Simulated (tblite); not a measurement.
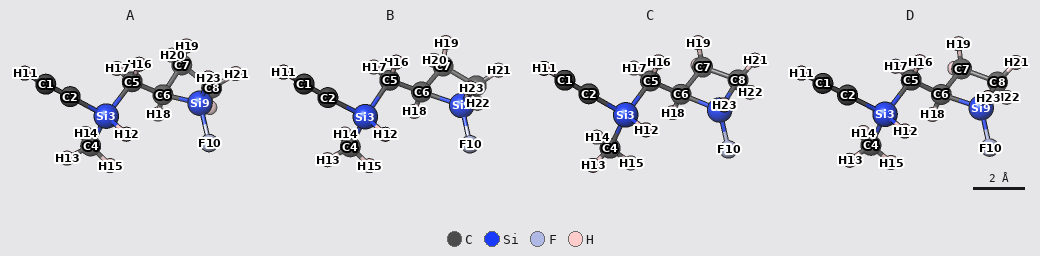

4 geometries from one relaxation of C₇H₁₃FSi₂, in shuffled order. Style: ball-and-stick. Shown at a tilt.

These are results of GFN2-xTB geometry optimisation, gas phase in tblite, not measurements. 

Q: Put them in the order of the run, from the start to the converged end.

A: A, B, D, C. They are steps 0, 21, 52, 111, at +1.395 eV, +0.123 eV, +0.020 eV relative to the last. After 111 geometry steps the energy has fallen by 1.395 eV. The atom that moves furthest after the best rigid fit is H23 (1.11 Å). By element the largest moves are H 1.11 Å, F 0.76 Å, C 0.48 Å, Si 0.32 Å. Among the contacts that change: C6–Si9 1.838 → 1.910 Å, Si3–C4 1.849 → 1.901 Å, Si9–F10 1.661 → 1.621 Å, C4–H14 1.126 → 1.087 Å. Bond angles that change, for instance: F10–Si9–H23 117.9° → 103.6°, C6–C7–C8 86.6° → 99.9°, C8–Si9–H23 110.9° → 121.7°. Among other motions, torsion angles change about C6–C7 by about 30°, C7–C8 by about 30°, C8–Si9 by about 30°.

Time and hardware: the GFN2-xTB geometry optimisation behind this (23 atoms in its input) took 2.2 s of wall time on one thread of Arm Neoverse N1, with a peak memory of 0.18 GiB. The host was shared with other jobs, which can slow a run.
